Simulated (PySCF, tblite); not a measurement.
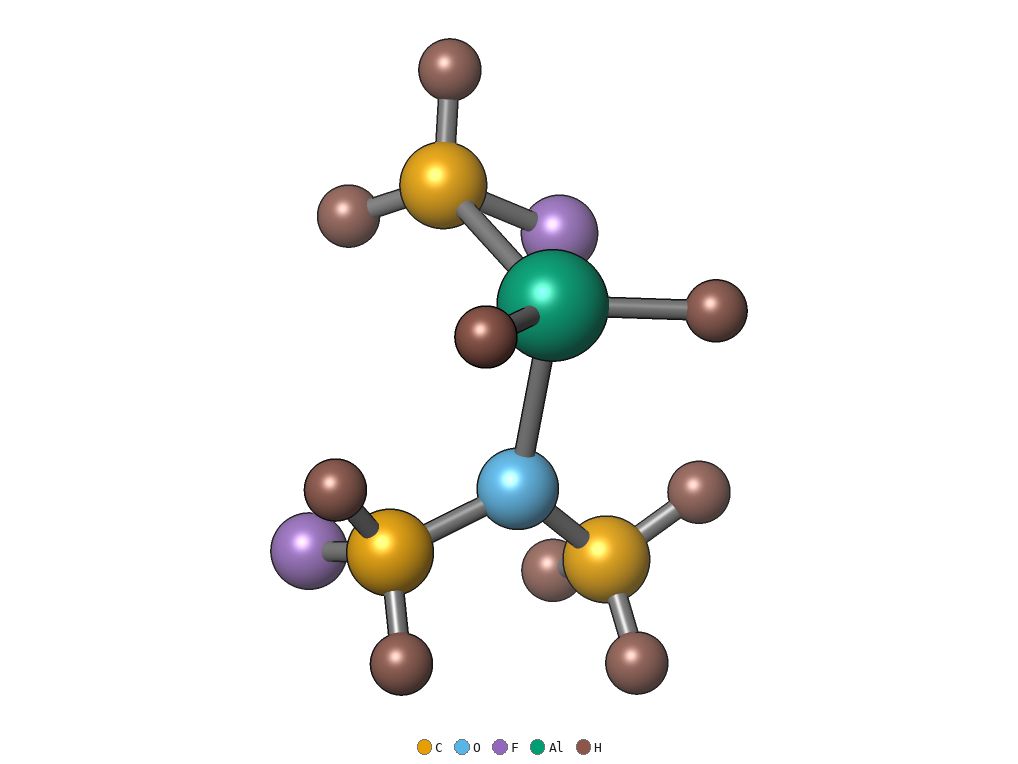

Rendered structure (ball-and-stick style). Every bond is drawn as one stick, whatever its order.

The computed structure is the end point of a GFN2-xTB optimisation. A GFN2-xTB frequency run at this geometry shows a minimum.

Description:

The molecule is C3H9AlF2O. Its SMILES string is `C[O+](CF)[AlH2-][CH2]F`. Among its groups: C–F bond. This geometry has C1 symmetry. Coordination, clear cases only: 2 C tetrahedral; 1 O trigonal planar.

More results for the same structure follow; atom numbers are the same in all pictures, views and colours differ.

## Excitation

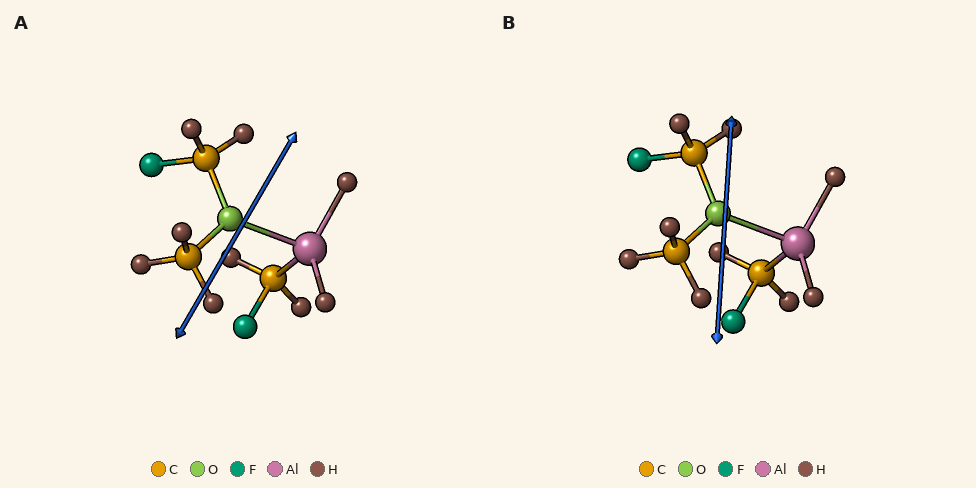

The double arrows show the directions of two transition dipoles from the ground state (lengths mean nothing). A GFN2-xTB frequency run at this geometry shows a minimum. Method: TDDFT CAM-B3LYP/def2-SVPD, vertical, gas phase, core orbitals frozen in the response (PySCF 2.14.0).

One belongs to singlet state 4 and one to singlet state 7. Which is which?

Answer. A: state 4, 7.07 eV (175 nm), oscillator strength 0.040, of mixed character, with the largest part HOMO → LUMO+2 (weight 0.46).
B: state 7, 7.77 eV (160 nm), oscillator strength 0.11, of mixed character, with the largest part HOMO−1 → LUMO (weight 0.48).

## NMR shielding

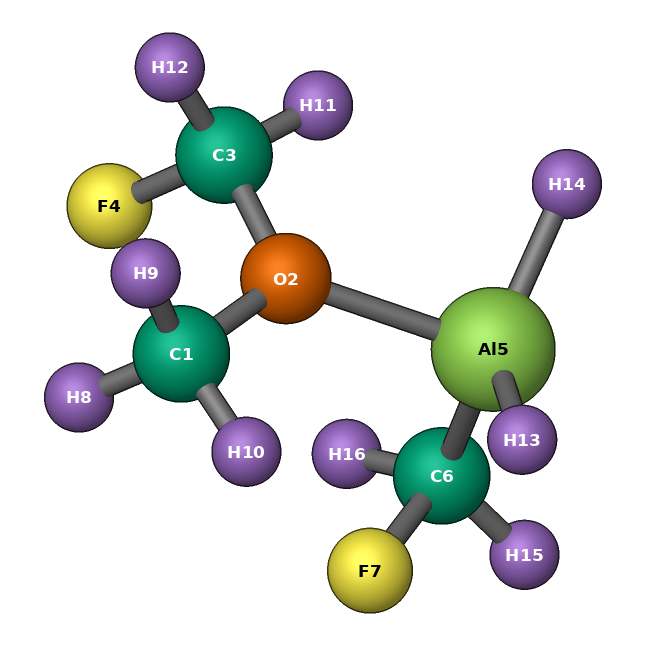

A GFN2-xTB frequency run at this geometry shows a minimum. Method: GIAO PBE0/pcSseg-1 NMR shielding, non-relativistic, gas phase (PySCF 2.14.0). Principal shieldings σ11 ≤ σ22 ≤ σ33, span Ω = σ33 − σ11, skew κ = 3(σiso − σ22)/Ω.

Give the shielding tensors of the O atoms.

```tsv
atom	σ11	σ22	σ33	σiso	Ω	κ
O2	206.8	292.8	326.4	275.3	119.7	−0.44
```

Shieldings and span in ppm.

## Polarisability

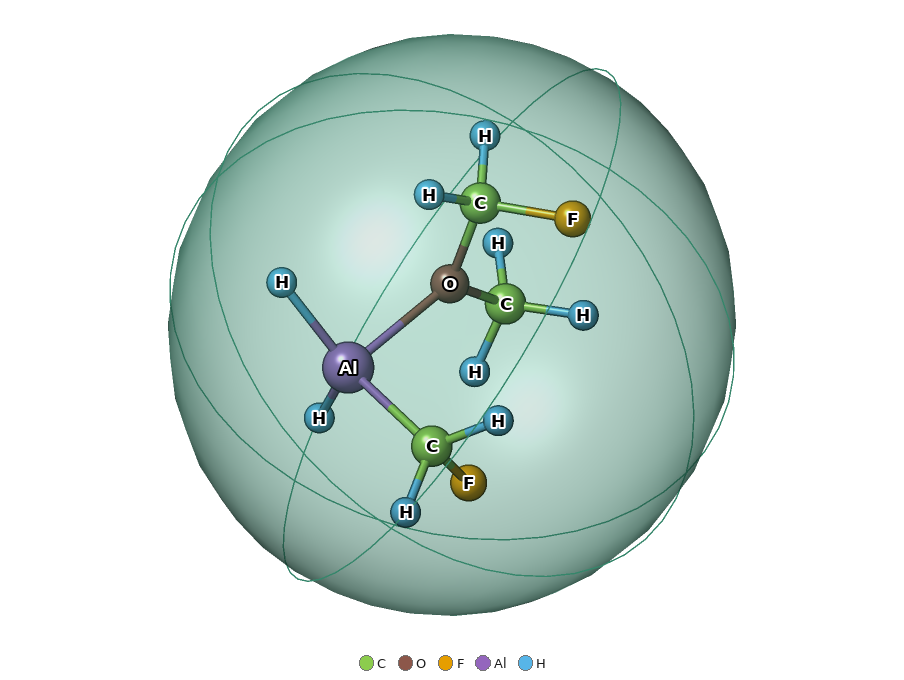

The ellipsoid shows the static dipole polarisability: its half-axes are proportional to the principal values. A GFN2-xTB frequency run at this geometry shows a minimum. Level of theory: CAM-B3LYP/def2-SVPD (PySCF 2.14.0).

How large and how anisotropic is the polarisability?

Answer. Principal values 70.3, 71.5, 74.7 bohr³; mean 72.1 bohr³ (10.69 Å³); anisotropy 3.9 bohr³, so the longest axis is 1.06 times the shortest.

The geometry is semi-empirical. Around Al such bond lengths and angles can be off by a tenth of an ångström or more and by several degrees, and values that hang on the shape move with them.

Wall-clock times with 16 atoms in the input: PBE0/pcSseg-1 NMR shielding in PySCF, 27 s; TDDFT CAM-B3LYP/def2-SVPD in PySCF, 64 s. They ran on one thread of Arm Neoverse V1. Each time covers all that its run computed. The hosts were shared with other jobs.
